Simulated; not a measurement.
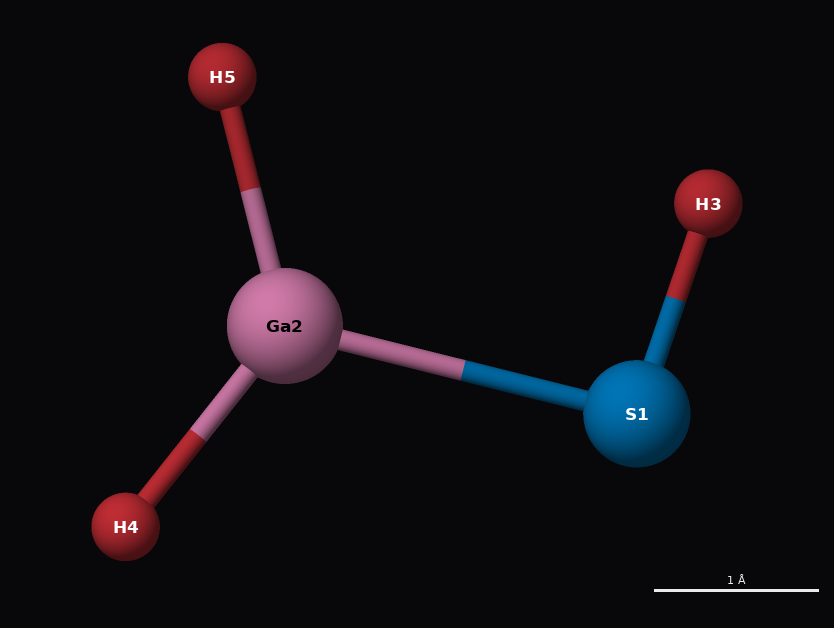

Numbered structure. Computed geometry: PBE-D4/def2-SVP optimisation. No frequency run is at hand to confirm it as a minimum.

Which atoms are bonded, and how long are the bonds?

| bond | length (Å) |
| --- | --- |
| S1–Ga2 | 2.218 |
| S1–H3 | 1.362 |
| Ga2–H4 | 1.572 |
| Ga2–H5 | 1.573 |

Time and hardware: the calculation behind this (5 atoms in its input) took 7 s of wall time on 2 threads (processor not recorded). The program was a development build.
